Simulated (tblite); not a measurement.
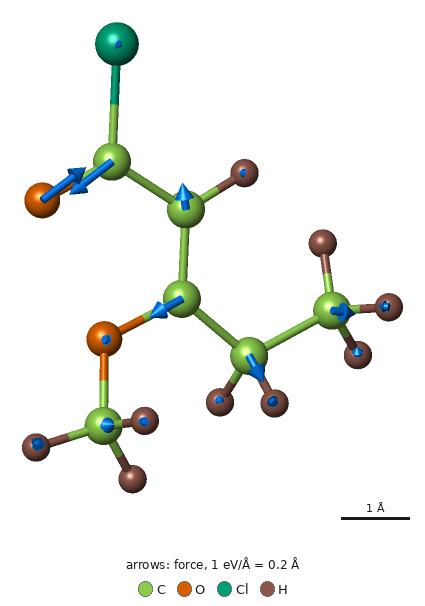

Starting geometry of C6H9ClO2 with the computed forces as blue arrows. A ball-and-stick model, seen at a tilt.

Method: tblite, GFN2-xTB geometry optimisation, gas phase. 

**What follows when this structure is relaxed?**

It isn't relaxed: the largest force vector, on an O atom, is 4.28 eV/Å. The final displacements have little in common with the starting forces (cosine between the two patterns 0.14). After 89 geometry steps the energy has fallen by 84.3 kJ/mol. The largest move after the best rigid fit is that of an H atom, 0.89 Å. By element the largest moves are H 0.89 Å, Cl 0.52 Å, O 0.43 Å, C 0.22 Å. Near-neighbour distances that change, for instance: C–O 1.261 → 1.189 Å, C–C 1.447 → 1.502 Å, C–O 1.389 → 1.335 Å, C–Cl 1.751 → 1.804 Å. Bond angles that change, for instance: C–C–Cl 119.4° → 110.2°, O–C–H 113.8° → 105.1°, C–C–O 123.5° → 131.5°. Among other motions, groups turn about C–O by about 35°, C–C by about 35°.

Run time: the GFN2-xTB geometry optimisation behind this (18 atoms in its input) took 0.57 s (wall time) on one thread of Arm Neoverse V2, with a peak memory of 0.17 GiB. The host was shared with other jobs.
